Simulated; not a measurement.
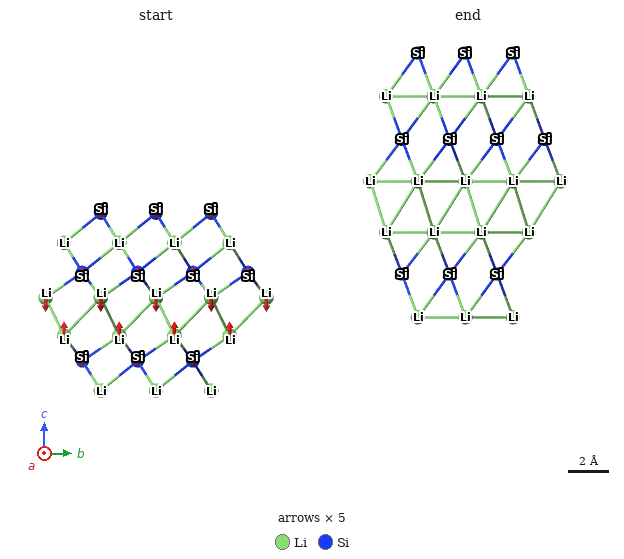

The structure of a crystal of Li3Si2 (built on the tetradymite_166 type) (coarse preliminary run) before (left) and after (right) a relaxation, at one scale. The red arrows give the displacements (the part carried along by the change of the cell is left out), 5 times their true length.

Style: ball-and-stick. Shown: the atoms within 5.8 Å of the atom that moves most (axes of the conventional cell (3 times the calculation's cell)), along the a axis. Lengths and directions refer to the drawn axes.

Case: tetradymite type (R-3m, No. 166).

These are results of DFT PBE, scalar-relativistic, plane waves, PAW, not measurements. Set-up: plane-wave cutoff 420 eV; k-point mesh 6 × 6 × 6; occupations gaussian; smearing width 0.1 eV; no spin polarisation; cell and atoms relaxed; force threshold 0.04 eV/Å; at most 70 steps.

Question: Summarise the run.

Answer: Over 12 accepted moves (15 points after the start) the energy falls by 588 meV per atom. The largest force component goes from 1.7 to 0.0072 eV/Å. Pressure: 14.70 GPa at the start and 0.12 GPa at the end. The line search rejected the trial step at point 10 of the run. At 2 points the geometry stayed and the basis and grid were re-selected for the new cell (energy shift of 19.8 meV per atom at most each time). The largest moves relative to the cell, 0.15 Å, are those of Li atoms. Largest moves by element: Li 0.15 Å, Si 0.05 Å. The drawn cell changes as follows: a = b 3.221 → 2.775 Å (−13.8 %), c 22.396 → 33.504 Å (+49.6 %); the volume changes by +11.0 %. Among the contacts that change: Li–Li 3.221 → 2.775 Å, Si–Si 3.221 → 2.775 Å, Li–Si 2.258 → 2.651 Å, Li–Li 2.672 → 3.036 Å. Bond angles that change, for instance: Li–Si–Li 91.0° → 63.1°, Si–Li–Si 91.0° → 63.1°, Li–Si–Li 91.9° → 117.6°. The space group stays R-3m (No. 166).

Time and hardware: the PBE cell relaxation behind this (5 atoms in its input) took 41 s of wall time on one thread of Arm Neoverse V1, with a peak memory of 0.34 GiB. Launch command: `dft run input.yaml --threads 1 --pin off --max-ram 2560MiB --backend cpu --events-out ev --progress --plain --runs-dir out`. The host was shared with other jobs. The program was a development build.
